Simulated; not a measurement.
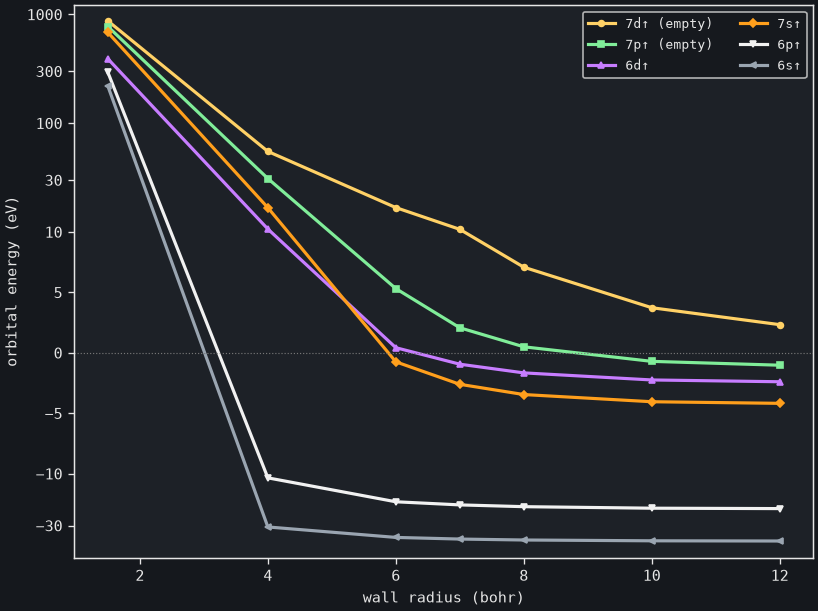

System: the neutral actinium atom, configuration [Rn] 6d1 7s2 (high spin). It is put inside a hard spherical wall of varying radius. Level of theory: scalar-relativistic Kohn-Sham, r2SCAN, spin-polarised, spherical densities, finite nucleus. Computed with the in-house radial solver. The plot shows the outer orbital energies (spin up), on a scale that is linear within ±10 eV and logarithmic beyond.

> How do the levels move, and do any cross?

The levels rise as the wall closes in: 6d↑ goes from −2.39 eV at 12 bohr to 390.9 eV at 1.5 bohr and passes zero between 7 and 6 bohr. On compression 6d↑ drops below 7s↑ between 6 and 4 bohr; the level of higher l rises less. The fastest to rise is 7d↑ (by 869.7 eV), the slowest 6s↑ (by 260.5 eV): the wall presses hardest on the most extended orbitals.

Time and hardware: 7 timed runs behind this took 0.26 to 0.29 s of wall time each (median 0.28 s), on one thread (processor not recorded).
